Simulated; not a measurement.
# A thicker film of Al2O3 (0001) from four thinner ones

In a field along its normal an insulating film takes a dipole p. Written as a length, p/(ε₀AE), it should grow by 1 − 1/ε for each ångström added.

Set-up. Plane waves with PAW datasets (the program's set soft_2), PBEsol; corundum films relaxed at a bulk in-plane lattice constant near the measured one, then held in weak fields of both signs with a dipole correction (A is the cell's area, E the outer field).

```
    run  distance between the outer atoms (Å)  p/(ε₀AE) (Å)
3 units                                 4.323         4.972
4 units                                 6.701         6.600
5 units                                 8.906         8.127
6 units                                11.069         9.626
8 units                                15.415             ?
```

Q: Estimate the withheld value from the rows shown.

A least-squares line through the 4 rows shown has slope 0.6901 and intercept 1.9831; no row lies more than 0.007 Å off it. That slope means ε = 1/(1 − 0.6901) = 3.23. At 15.415 it gives 0.6901 × 15.415 + 1.9831 = 12.621 Å, beyond the rows fitted. Rounding and scatter of the rows alone allow about ±0.017 Å there.

The run itself gives 12.638 Å: a miss of +0.017 Å, or 0.1 % of the value. The length is met to within 1 %, though ε is more sensitive than the length: the two thickest films give ε = 3.26.

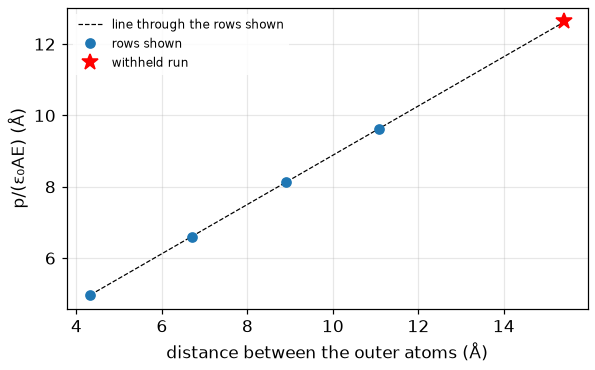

The fit and the withheld run.

**Limits.** This is the electronic response alone. A unit is one step of the cut along the normal (a plane, a pair of planes or a cell), and the layers relax along it, away from their bulk spacing where the functional's lattice constant differs from the one held.

Wall times in the study that this comes from, which may hold more runs than are used here (PBEsol, Al2O3, k-mesh 6×6×1, cutoff 420 eV), all on 4 threads of Arm Neoverse V1, shared host:

| run | atoms | runs | wall time |
| --- | --- | --- | --- |
| relaxation of atoms | 15 | 3 | 31 to 36 s each |
| SCF | 15 | 3 | 7.3 to 8.6 s each |
| relaxation of atoms | 20 | 1 | 64 s |
| SCF | 20 | 3 | 12 to 13 s each |
| relaxation of atoms | 25 | 3 | 68 s to 1.8 min each |
| SCF | 25 | 3 | 17 to 19 s each |
| relaxation of atoms | 30 | 3 | 77 s to 2.2 min each |
| SCF | 30 | 3 | 25 to 28 s each |
| relaxation of atoms | 40 | 1 | 4.2 min |
| SCF and DOS | 40 | 1 | 48 s |
| SCF | 40 | 2 | 50 to 52 s each |

[Logs are printed without paths, hosts, clocks, repeated set-up lines and the standing remarks that a program may print on its own settings, such as how far it seeks lower states.]
